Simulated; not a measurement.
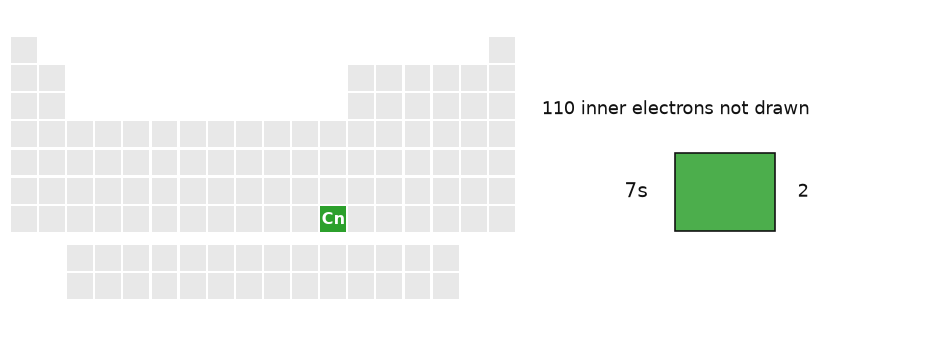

Figure 1. Left, the place of copernicium in the periodic table; right, the outer shells as the input fills them: a box for each of the 2l + 1 orbitals, shaded by the share of the shell that is filled, with the electron count at the right.

Cn: atomic calculation

System: atomic copernicium (Cn) in the configuration [Rn] 5f14 6d10 7s2.
Method: Dirac Kohn-Sham, BLYP, spin-unpolarised, spherical densities, finite nucleus (the in-house radial solver).

**The input**
```
Z 112
configuration [Rn] 5f14 6d10 7s2
relativity Dirac
functional b88,lyp
spin unpolarised
j_filling energy
nucleus finite rms 6.0716 fm
c 137.035999084
```

Energies in input and log are in hartree, lengths in bohr (the nuclear radius in fm).

Launched within a batch (the task file carries these settings):
```bash
python <driver script> task.json out
```

**Log**
```
1s1/2   1   2.0000       -7031.90933652
2s1/2   1   2.0000       -1428.29599125
2p1/2   1   2.0000       -1393.05976930
2p3/2   1   4.0000        -994.59331126
3s1/2   1   2.0000        -382.27398134
3p1/2   1   2.0000        -364.63558958
3p3/2   1   4.0000        -268.36086692
3d3/2   1   4.0000        -240.28472677
3d5/2   1   6.0000        -223.82970425
4s1/2   1   2.0000        -108.87075522
4p1/2   1   2.0000        -100.16626340
4p3/2   1   4.0000         -72.76368618
4d3/2   1   4.0000         -59.12248863
4d5/2   1   6.0000         -54.69594396
4f5/2   1   6.0000         -36.79181457
4f7/2   1   8.0000         -35.49048372
5s1/2   1   2.0000         -28.02081365
5p1/2   1   2.0000         -24.11891120
5p3/2   1   4.0000         -16.28250035
5d3/2   1   4.0000         -10.57518425
5d5/2   1   6.0000          -9.46612807
5f5/2   1   6.0000          -2.75163713
5f7/2   1   8.0000          -2.51949238
6s1/2   1   2.0000          -4.93651883
6p1/2   1   2.0000          -3.53533832
6p3/2   1   4.0000          -1.92346814
6d3/2   1   4.0000          -0.36784774
6d5/2   1   6.0000          -0.25122416
7s1/2   1   2.0000          -0.33906627
Etot -47357.791547833796
Ekin 67582.06363702945
Encl -131140.0536388863
Eh 16905.261106634323
Exc -705.0626526112601
err 9.47378043123111e-10
it 15
```

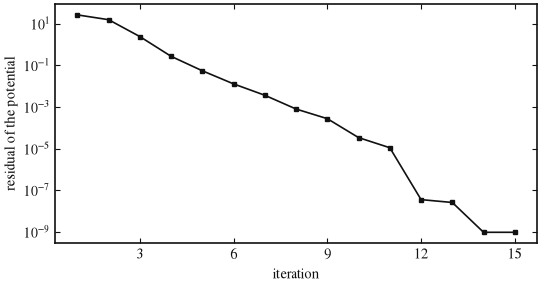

Figure 2. Convergence: residual of the potential against the iteration. The residual falls almost steadily, with no more than small rises or pauses. It goes from 26 to 9.5×10⁻¹⁰ in 15 steps.

**Orbitals**

```csv
orbital,occupation,energy (eV),⟨r⟩ (bohr),outer maximum (bohr)
1s,2,−191348.0,0.009826,0.00528
2s,2,−38865.9,0.04027,0.0346
2p1/2,2,−37907.1,0.03121,0.0226
2p3/2,4,−27064.3,0.04461,0.0346
3s,2,−10402.2,0.1068,0.0998
3p1/2,2,−9922.2,0.09861,0.0906
3p3/2,4,−7302.5,0.1225,0.114
3d3/2,4,−6538.5,0.1044,0.0861
3d5/2,6,−6090.7,0.1109,0.0918
4s,2,−2962.5,0.2292,0.221
4p1/2,2,−2725.7,0.2245,0.215
4p3/2,4,−1980.0,0.2681,0.258
4d3/2,4,−1608.8,0.2595,0.244
4d5/2,6,−1488.4,0.2711,0.255
4f5/2,6,−1001.2,0.2503,0.208
4f7/2,8,−965.745,0.2557,0.213
5s,2,−762.485,0.4538,0.441
5p1/2,2,−656.309,0.4609,0.444
5p3/2,4,−443.069,0.5466,0.524
5d3/2,4,−287.765,0.5783,0.542
5d5/2,6,−257.586,0.6040,0.565
6s,2,−134.330,0.9307,0.875
6p1/2,2,−96.201,0.9938,0.918
5f5/2,6,−74.876,0.7032,0.608
5f7/2,8,−68.559,0.7203,0.621
6p3/2,4,−52.340,1.232,1.11
6d3/2,4,−10.010,1.668,1.35
7s,2,−9.226,2.476,2.08
6d5/2,6,−6.836,1.832,1.44
```

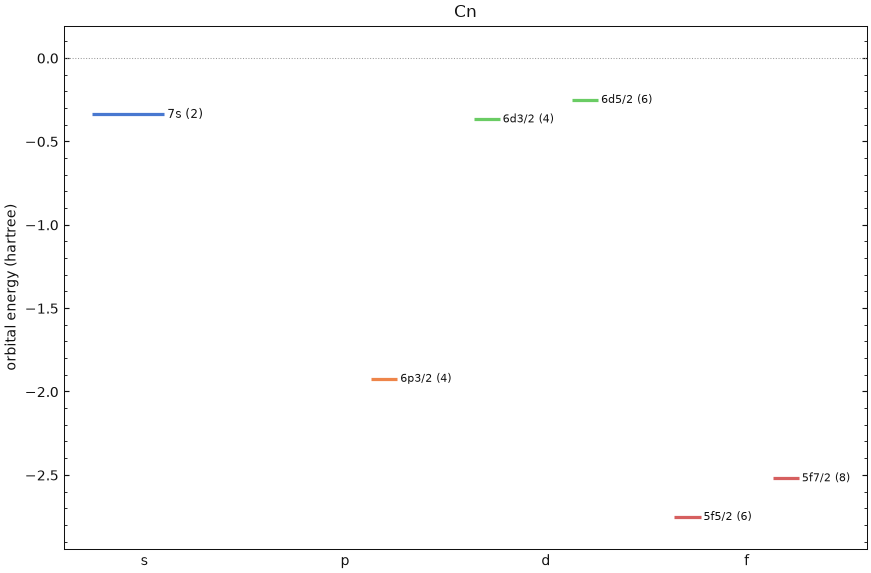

Figure 3. The outer levels are drawn by angular momentum (occupations in brackets, the lower j at the left of each column). The highest occupied level is 6d5/2 at −0.251 hartree. The highest 3 occupied levels, from the top down, are 6d5/2 (−0.251 hartree), 7s (−0.339 hartree), 6d3/2 (−0.368 hartree). Spin-orbit splittings: 6d 0.117 hartree, 5f 0.232 hartree.

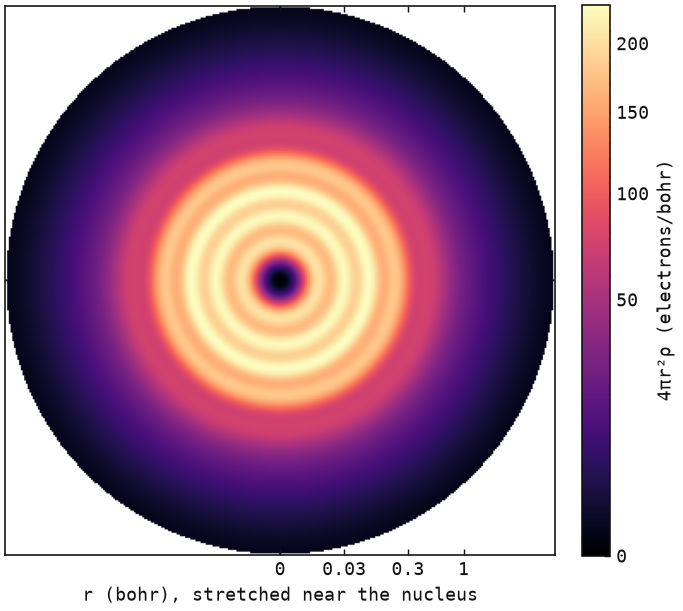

Figure 4. The radial density 4πr²ρ as a disc about the nucleus, with the radius drawn as r to the power 0.3. There are 5 maxima, at r = 0.00556, 0.0308, 0.0893, 0.210 and 0.487 bohr, parted by minima at 0.0134, 0.0539, 0.154 and 0.415 bohr, inside which lie 2.2, 10.5, 30.3 and 63.6 electrons. The outermost maximum rises little above the minimum before it. The configuration has 7 principal shells, so not every shell has a maximum of its own.

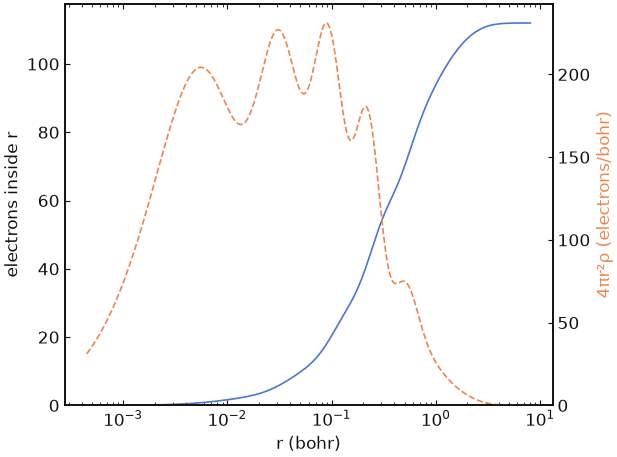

Figure 5. The number of electrons inside radius r (solid) and the radial density 4πr²ρ (dashed). The count levels off at 112 electrons. Half of them lie within 0.320 bohr, 90 % within 1.34 bohr and 99 % within 3.00 bohr. The radial density has minima at 0.0134, 0.0539, 0.154 and 0.415 bohr, where the count stands at 2.2, 10.5, 30.3 and 63.6; these part the shells that the density resolves.

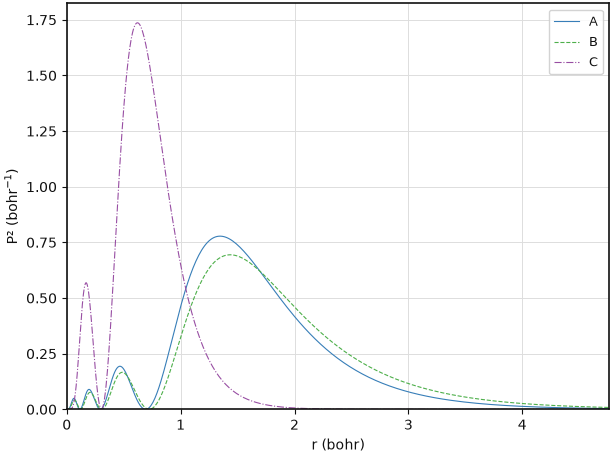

Figure 6. The radial probability densities P² (large components) of 6d5/2, 5f7/2 and 6d3/2. A is 6d3/2; B is 6d5/2; C is 5f7/2. 5f7/2: outer maximum at 0.621 bohr, ⟨r⟩ = 0.720 bohr, 1 node, eigenvalue −68.6 eV; 6d3/2: outer maximum at 1.35 bohr, ⟨r⟩ = 1.67 bohr, 3 nodes, eigenvalue −10.0 eV; 6d5/2: outer maximum at 1.44 bohr, ⟨r⟩ = 1.83 bohr, 3 nodes, eigenvalue −6.84 eV.

**Results in brief**

- outcome: converged
- total energy: −47357.7915 hartree
- kinetic energy: 67582.0636 hartree
- electron–nucleus energy: −131140.0536 hartree
- Hartree energy: 16905.2611 hartree
- exchange–correlation energy: −705.062653 hartree
- radius at density 0.001 e/bohr³: 4.34 bohr
- SCF iterations: 15
- hardware: 1 thread of Arm Neoverse V2, 23 GiB of memory available, shared host

The run behind this needed 0.2 s of wall time on one thread of Arm Neoverse V2. The machine was shared with other jobs, which can slow a run.
